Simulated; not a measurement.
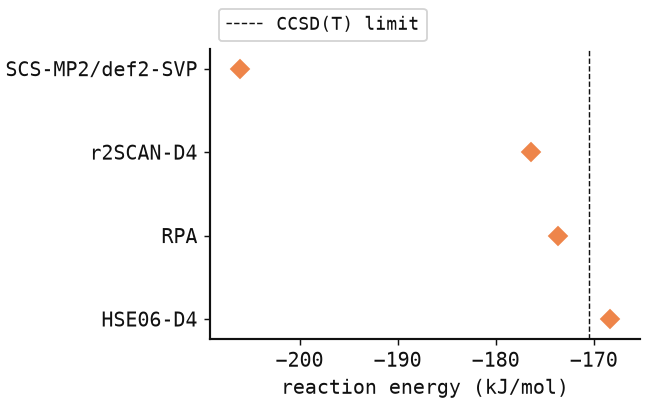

Electronic reaction energy of CH₄B₂ClF (CB(F)BCl) + H₂O (O) → CH₄BFO (CB(O)F) + BH₂Cl (BCl) (SMILES in brackets) at several levels (functionals in def2-TZVPP unless a basis is named), isolated molecules at PBE0-D4 triple-zeta geometries, minima by their frequencies, no zero-point or thermal terms. The line is frozen-core CCSD(T) at the basis limit (MP2 extrapolated from triple and quadruple zeta, plus CCSD(T) less MP2 in a smaller set). RPA holds a correlation term that converges slowly with the basis, so part of the distance to the limit is basis error. The distance of SCS-MP2/def2-SVP to the limit includes basis error. The limit lies 5.5 kJ/mol from CCSD(T)/def2-TZVPP, so the line itself is uncertain by a part of that.

Which level comes closest to the line (CCSD(T) limit), and which misses most?

Closest HSE06-D4 (−168.3 kJ/mol), against −170.5 kJ/mol; farthest SCS-MP2/def2-SVP (−206.1 kJ/mol).

What range do the values span, the line included?

From −206.1 kJ/mol (SCS-MP2/def2-SVP) to −168.3 kJ/mol (HSE06-D4).

Known limits of this run: one conformer of each flexible molecule.
